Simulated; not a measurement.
# ZrO₂: crystal structure

ZrO₂, monoclinic, space group P2₁/c (No. 14); a = 5.085 Å, b = 5.181 Å, c = 5.242 Å and β = 99.5°. The picture shows the structure after relaxing cell and atoms with LDA.

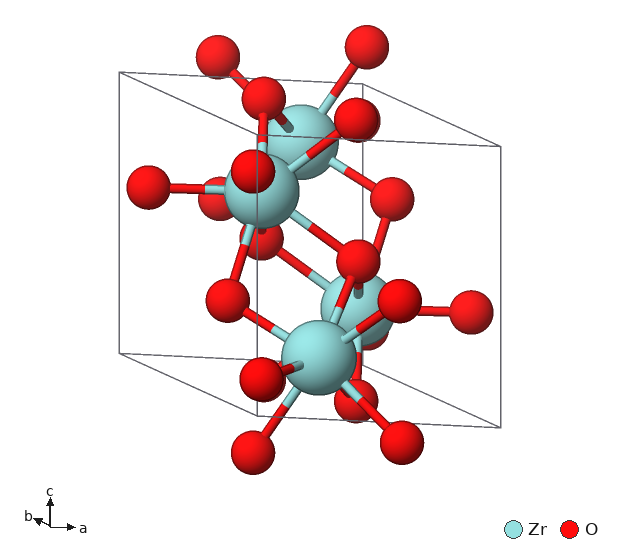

The frame is the conventional cell. Atoms beyond the cell are drawn where they complete the neighbours of those inside.

Each Zr has seven O neighbours, 2.04–2.22 Å away. Taken together, the bonds run through the whole crystal in three dimensions.

With 4 formula units in a cell of 136.2 Å³ the density is 6.01 g/cm³.

Measured cost: 33 s on 16 threads of Arm Neoverse V2, shared host (cell relaxation, LDA, ZrO2, 12 atoms, k-mesh 6×6×6, cutoff 420 eV).
